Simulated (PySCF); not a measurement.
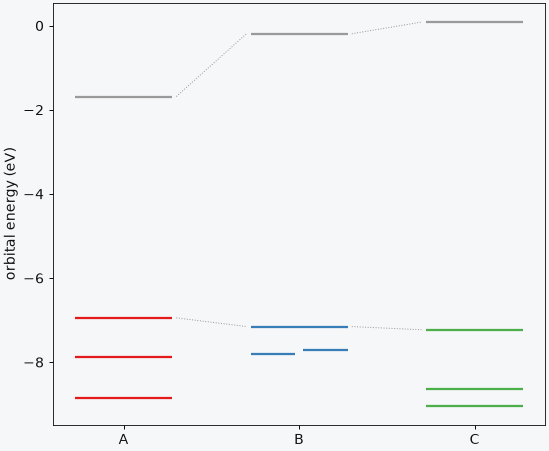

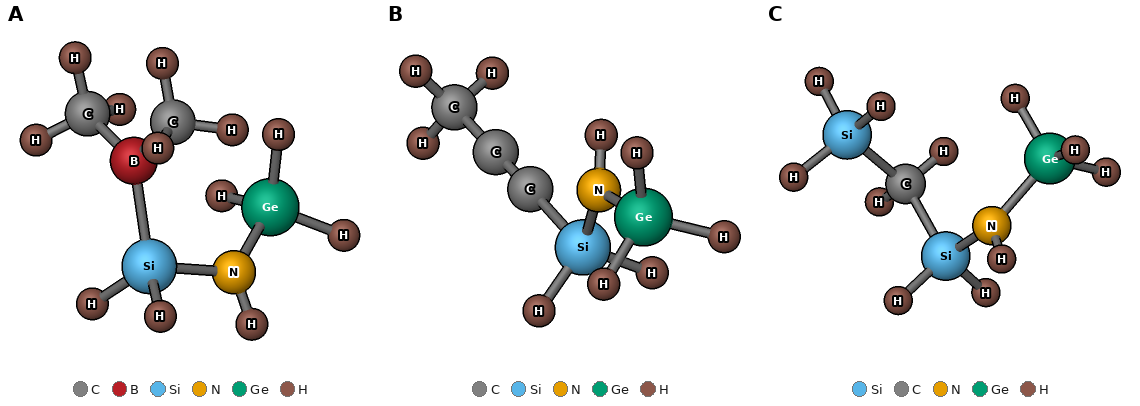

Related molecules: A is C₂H₁₂BGeNSi, SMILES CB(C)[SiH2][NH][GeH3], singlet; B is C₃H₉GeNSi, SMILES CC#C[SiH2][NH][GeH3], singlet; C is CH₁₁GeNSi₂, SMILES [SiH3]C[SiH2][NH][GeH3], singlet. Frontier orbital energies, PBE0/def2-SVPD, PySCF 2.14.0, at a GFN2-xTB geometry (no frequency check); drawn are at most three filled levels and, in grey, the LUMO with any level within 0.03 eV of it; dotted lines join the HOMOs and the LUMOs.

**What does the change do to the frontier levels?**

From A to B the HOMO falls by 0.21 eV and the LUMO rises by 1.49 eV, so the separation goes from 5.26 to 6.96 eV. From A to C the HOMO falls by 0.28 eV and the LUMO rises by 1.77 eV, so the separation goes from 5.26 to 7.32 eV.

Caveats, for all or some of the runs: empty levels above zero depend strongly on the basis; one conformer of a flexible molecule; the tight-binding geometry is rougher than a DFT one and adds to the error.

Run times: 3 timed runs behind this (TDDFT PBE0/def2-SVPD; inputs of 15 to 18 atoms) took 30 to 40 s of wall time each, on one thread of AMD EPYC 9R45 or Arm Neoverse V2. The hosts were shared, so the times are rough.
